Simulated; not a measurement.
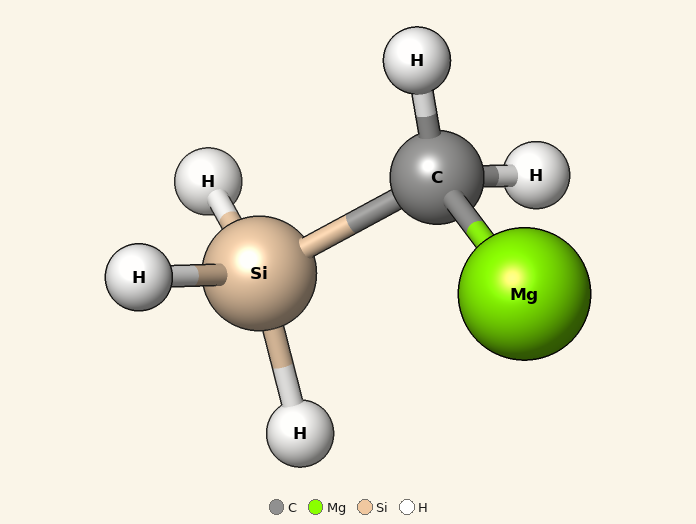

Charge +1, singlet. The geometry was computed by an optimisation with PBE-D4/def2-SVP. No frequency run is at hand to confirm it as a minimum. Level of theory: RKS PBE-D4/def2-SVP.

Estimate the dispersion correction.

Answer. −14.6 kJ/mol.

Run time: the run behind this (8 atoms in its input) took 31 s (wall time) on 2 threads of Arm Neoverse V2. The host was shared with other jobs. The program was a development build.
